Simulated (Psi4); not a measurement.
**Run report: P$_{2}$H$_{4}$, geometry relaxation (part 1 of 2)**

- system: P$_{2}$H$_{4}$
- method: BP86/cc-pVDZ, RKS (Psi4 1.11)

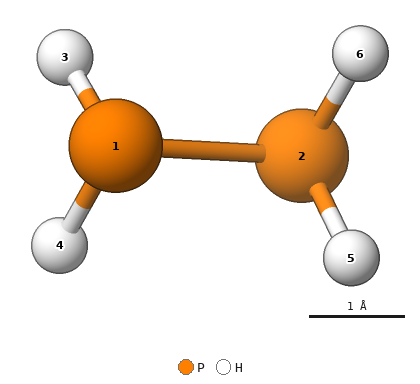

Figure 1. The starting structure (ball-and-stick view, seen at a tilt; atoms are numbered from 1 in the order of the input).

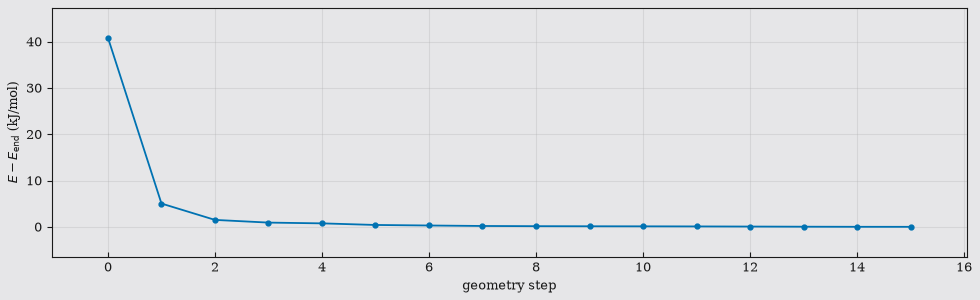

Figure 2. Progress of the relaxation, step by step (steps are counted from 0).

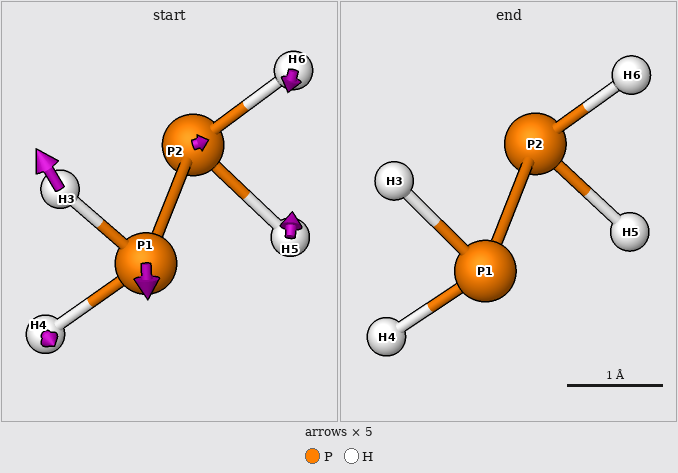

Figure 3. Before (left) and after (right) the relaxation, at one scale (ball-and-stick view, seen at a tilt). The pink arrows give the displacements, magnified 5 times. H3 moves most after the best rigid fit: 0.10 Å. Largest moves by element: H 0.10 Å, P 0.08 Å. Among the contacts that change: P1–H3 1.291 → 1.449 Å, P2–H6 1.523 → 1.449 Å, P1–H4 1.511 → 1.449 Å, P2–H5 1.489 → 1.449 Å. Among the angles that change: P2–P1–H3 96.9° → 92.9°, P2–P1–H4 90.7° → 93.0°. After 15 geometry steps the energy has fallen by 40.8 kJ/mol. The largest force component goes from 4.1 to 0.013 eV/Å. (Atoms are counted from 1 in the order of the input.)

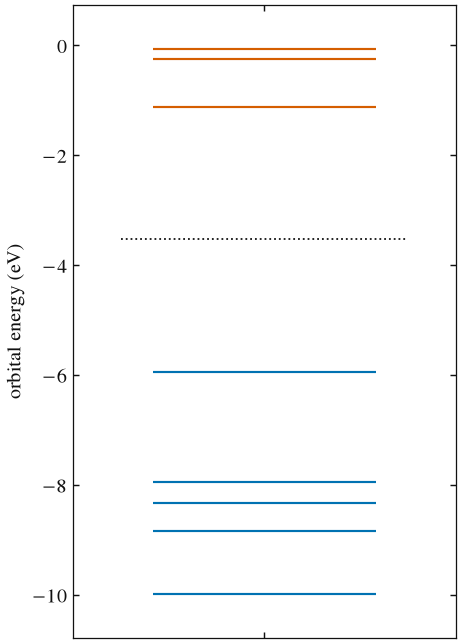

Figure 4. Orbital energies near the frontier; the dotted line parts filled from empty levels, and levels within 0.02 eV of each other stand side by side. Highest filled −5.94 eV, lowest empty −1.12 eV, 4.82 eV apart.

The input and output of the run follow.

The input (run.py)
```python
import numpy as np
from ase.calculators.psi4 import Psi4
from ase.io import read
from ase.optimize import BFGS

a = read('h4p2.sdf')
calc = Psi4(atoms=a, method='bp86', basis='cc-pVDZ', memory='1600MB', num_threads=1, charge=0, multiplicity=1, label='h4p2')
a.calc = calc

opt = BFGS(a)
done = opt.run(fmax=0.02, steps=40)
print('converged:', done)
for s, p in zip(a.symbols, a.positions):
    print(f'{s:2s} {p[0]:12.6f} {p[1]:12.6f} {p[2]:12.6f}')
```

File h4p2.sdf
```

     RDKit          3D

  6  5  0  0  0  0  0  0  0  0999 V2000
    0.3385   -1.0330   -0.0182 P   0  0  0  0  0  5  0  0  0  0  0  0
   -0.4157    1.0852    0.0817 P   0  0  0  0  0  5  0  0  0  0  0  0
   -0.4486   -1.5214    0.8811 H   0  0  0  0  0  0  0  0  0  0  0  0
   -0.6740   -1.3628   -1.0906 H   0  0  0  0  0  0  0  0  0  0  0  0
    0.5328    1.5470   -0.9687 H   0  0  0  0  0  0  0  0  0  0  0  0
    0.5776    1.4426    1.1800 H   0  0  0  0  0  0  0  0  0  0  0  0
  2  1  3  0
  3  1  1  0
  4  1  1  0
  5  2  1  0
  6  2  1  0
M  END
$$$$
```

Run as:
```bash
python run.py
```

Output
```
gradient() will perform analytic gradient computation.

   => Loading Basis Set <=

    Name: CC-PVDZ
    Role: ORBITAL
    Keyword: BASIS

         ---------------------------------------------------------
                                   SCF
                              RKS Reference
                        1 Threads,   1525 MiB Core
         ---------------------------------------------------------

  ==> Geometry <==

    Molecular point group: c1
    Full point group: C1

    Geometry (in Angstrom), charge = 0, multiplicity = 1:

       Center              X                  Y                   Z               Mass
    ------------   -----------------  -----------------  -----------------  -----------------
         P            0.372343136560    -1.077218761838    -0.097390828640    30.973761998420
         P           -0.372278175559     1.077103908450     0.095442923196    30.973761998420
         H           -0.495062025000    -1.550542680537     0.961981179966     1.007825032230
         H           -0.620838719109    -1.410224629136    -1.098662753994     1.007825032230
         H            0.524212373525     1.564852603248    -0.933493939056     1.007825032230
         H            0.589691906378     1.399444526975     1.130041023168     1.007825032230

  Running in c1 symmetry.

  Rotational constants: A =      2.07019  B =      0.18491  C =      0.18391 [cm^-1]
  Rotational constants: A =  62062.79070  B =   5543.49755  C =   5513.53892 [MHz]
  Nuclear repulsion =   86.540538628650324

  Charge       = 0
  Multiplicity = 1
  Electrons    = 34
  Nalpha       = 17
  Nbeta        = 17

  ==> Algorithm <==

  SCF Algorithm Type is DF.
  DIIS enabled.
  MOM disabled.
  Fractional occupation disabled.
  Guess Type is SAD.
  Energy threshold   = 1.00e-08
  Density threshold  = 1.00e-08
  Integral threshold = 1.00e-12

  ==> Primary Basis <==

  Basis Set: CC-PVDZ
    Blend: CC-PVDZ
    Number of shells: 28
    Number of basis functions: 56
    Number of Cartesian functions: 58
    Spherical Harmonics?: true
    Max angular momentum: 2

  ==> DFT Potential <==

   => LibXC <=

    Version 7.1.2

   => Composite Functional: BP86 <=

    BP86 GGA Exchange-Correlation Functional

    Deriv               =              1
    GGA                 =           TRUE
    Meta                =          FALSE

    Exchange Hybrid     =          FALSE
    MP2 Hybrid          =          FALSE

   => Exchange Functionals <=

    1.0000     XC_GGA_X_B88

   => Correlation Functionals <=

    1.0000     XC_GGA_C_P86

   => LibXC Density Thresholds  <==

    XC_GGA_C_P86:  1.00E-15
    XC_GGA_X_B88:  1.00E-15

   => Molecular Quadrature <=

    Radial Scheme          =       TREUTLER
    Pruning Scheme         =           NONE
    Nuclear Scheme         =       TREUTLER

    Blocking Scheme        =         OCTREE
    BS radius alpha        =              1
    Pruning alpha          =              1
    Radial Points          =             75
    Spherical Points       =            302
    Total Points           =         129355
    Total Blocks           =           1025
    Max Points             =            255
    Max Functions          =             56
    Weights Tolerance      =       1.00E-15

   => Loading Basis Set <=

    Name: (CC-PVDZ AUX)
    Role: JKFIT
    Keyword: DF_BASIS_SCF

  ==> Integral Setup <==

  DFHelper Memory: AOs need 0.009 GiB; user supplied 0.917 GiB.
  SCF_SUBTYPE=INCORE selected. In-core MEM_DF algorithm will be used.
  Using in-core AOs.

  ==> MemDFJK: Density-Fitted J/K Matrices <==

    J tasked:                   Yes
    K tasked:                    No
    wK tasked:                   No
    Memory [MiB]:               938
    Algorithm:                 Core
    Schwarz Cutoff:           1E-12
    Mask sparsity (%):       0.0000
    Fitting Condition:        1E-10

   => Auxiliary Basis Set <=

  Basis Set: (CC-PVDZ AUX)
    Blend: CC-PVDZ-JKFIT
    Number of shells: 108
    Number of basis functions: 316
    Number of Cartesian functions: 360
    Spherical Harmonics?: true
    Max angular momentum: 3

  Cached 100.0% of DFT collocation blocks in 0.201 [GiB].

  Minimum eigenvalue in the overlap matrix is 1.0781233006E-02.
  Reciprocal condition number of the overlap matrix is 2.7096212888E-03.
    Using symmetric orthogonalization.

  ==> Pre-Iterations <==

  SCF Guess: Superposition of Atomic Densities via on-the-fly atomic UHF (no occupation information).

   -------------------------
    Irrep   Nso     Nmo
   -------------------------
     A         56      56
   -------------------------
    Total      56      56
   -------------------------

  ==> Iterations <==

                           Total Energy        Delta E     RMS |[F,P]|

   @DF-RKS iter SAD:  -684.84703367298653   -6.84847e+02   0.00000e+00
   @DF-RKS iter   1:  -685.09915162686048   -2.52118e-01   5.45338e-03 ADIIS/DIIS
   @DF-RKS iter   2:  -685.10823250098429   -9.08087e-03   5.24757e-03 ADIIS/DIIS
   @DF-RKS iter   3:  -685.16800081176780   -5.97683e-02   8.65966e-04 ADIIS/DIIS
   @DF-RKS iter   4:  -685.16997867838847   -1.97787e-03   1.01037e-04 ADIIS/DIIS
   @DF-RKS iter   5:  -685.17000542604183   -2.67477e-05   1.86995e-05 DIIS
   @DF-RKS iter   6:  -685.17000630914208   -8.83100e-07   4.70081e-06 DIIS
   @DF-RKS iter   7:  -685.17000634885414   -3.97121e-08   2.25759e-06 DIIS
   @DF-RKS iter   8:  -685.17000636399894   -1.51448e-08   4.01432e-07 DIIS
   @DF-RKS iter   9:  -685.17000636543969   -1.44075e-09   1.79163e-07 DIIS
   @DF-RKS iter  10:  -685.17000636552984   -9.01537e-11   4.14244e-09 DIIS
  Energy and wave function converged.

  ==> Post-Iterations <==

   Electrons on quadrature grid:
      Ntotal   =   34.0000031714 ; deviation = 3.171e-06

    Orbital Energies [Eh]
    ---------------------

    Doubly Occupied:

       1A    -76.385138     2A    -76.385090     3A     -6.327466
       4A     -6.327402     5A     -4.545425     6A     -4.545278
       7A     -4.545076     8A     -4.545019     9A     -4.541001
      10A     -4.540925    11A     -0.619278    12A     -0.533137
      13A     -0.366585    14A     -0.324794    15A     -0.306239
      16A     -0.292189    17A     -0.218365

    Virtual:

      18A     -0.041104    19A     -0.009305    20A     -0.002568
      21A     -0.001525    22A      0.041971    23A      0.243163
      24A      0.248116    25A      0.285599    26A      0.308941
      27A      0.310498    28A      0.352167    29A      0.357734
      30A      0.381007    31A      0.382772    32A      0.412098
      33A      0.447477    34A      0.464745    35A      0.518551
      36A      0.541826    37A      0.566316    38A      0.586604
      39A      0.639121    40A      0.711789    41A      0.786630
      42A      0.827804    43A      0.857783    44A      0.927611
      45A      1.275009    46A      1.292261    47A      1.311800
      48A      1.321166    49A      1.402818    50A      1.478680
      51A      1.508180    52A      1.513283    53A      1.886069
      54A      1.894129    55A      1.913160    56A      1.918452

    Final Occupation by Irrep:
              A
    DOCC [    17 ]
    NA   [    17 ]
    NB   [    17 ]

  @DF-RKS Final Energy:  -685.17000636552984

   => Energetics <=

    Nuclear Repulsion Energy =             86.5405386286503244
    One-Electron Energy =               -1118.6559051418639683
    Two-Electron Energy =                 394.9126050614693213
    DFT Exchange-Correlation Energy =     -47.9672449137854500
    Empirical Dispersion Energy =           0.0000000000000000
    VV10 Nonlocal Energy =                  0.0000000000000000
    Total Energy =                       -685.1700063655298436

Computation Completed

Properties will be evaluated at   0.000000,   0.000000,   0.000000 [a0]

Properties computed using the SCF density matrix

 Multipole Moments:

 ------------------------------------------------------------------------------------
     Multipole            Electronic (a.u.)      Nuclear  (a.u.)        Total (a.u.)
 ------------------------------------------------------------------------------------

 L = 1.  Multiply by 2.5417464519 to convert [e a0] to [Debye]
 Dipole X            :          0.0029351           -0.0019314            0.0010037
 Dipole Y            :         -0.0045387            0.0034148           -0.0011240
 Dipole Z            :         -0.0500677            0.0579143            0.0078466
 Magnitude           :                                                    0.0079899

 ------------------------------------------------------------------------------------

	total time  =          4 seconds =       0.07 minutes

         ------------------------------------------------------------
                                   SCF GRAD
         ------------------------------------------------------------

  ==> Geometry <==

    Molecular point group: c1
    Full point group: C1
```

The Psi4 run behind this (6 atoms in its input) needed 77 s of wall time on one thread of Intel Xeon Platinum 8488C (Sapphire Rapids). The host was shared, so the time is rough.
